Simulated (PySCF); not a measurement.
# BHO (HBO): the cost of one run

The runs use PySCF 2.14.0, with density-fitted response routines of our own; the level of theory stands in each step. All values are computed, except where a source is named. Atoms are numbered from 0 throughout.

### Step 1. The molecule as given

3 atoms, charge 0, multiplicity 1; geometry from: GFN2-xTB. The atoms were then displaced at random by about 0.03 Å, so the start is not that level's minimum.

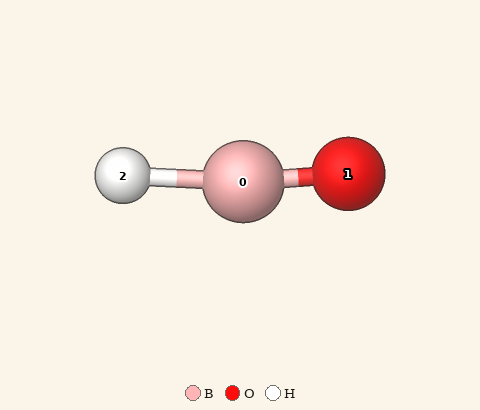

The starting geometry (boron pink, oxygen red, hydrogen white), atoms numbered.

### Step 2. Optimising the geometry at PBE0-D3(BJ)/def2-SVP

The job: settings as JSON, then the geometry in Å.

```
{"job": {"xc": "PBE0", "basis": "def2-SVP", "d3": "d3bj", "grid": 1, "shake": 0.03, "kind": "geom"}, "charge": 0, "multiplicity": 1}
B      0.055460    -0.078690     0.004320
O      1.162500    -0.008070    -0.028040
H     -1.211400    -0.015520    -0.021280
```

Started as:

```sh
$ OMP_NUM_THREADS=1 python probes_run.py task.json out
```

One launch serves the whole session: the jobs run in the order shown.

**Question.** How long does this first job take on 1 thread of Arm Neoverse V1, shared host, and how much memory does it need?

About 1.9 s, with a peak of 0.22 GiB.
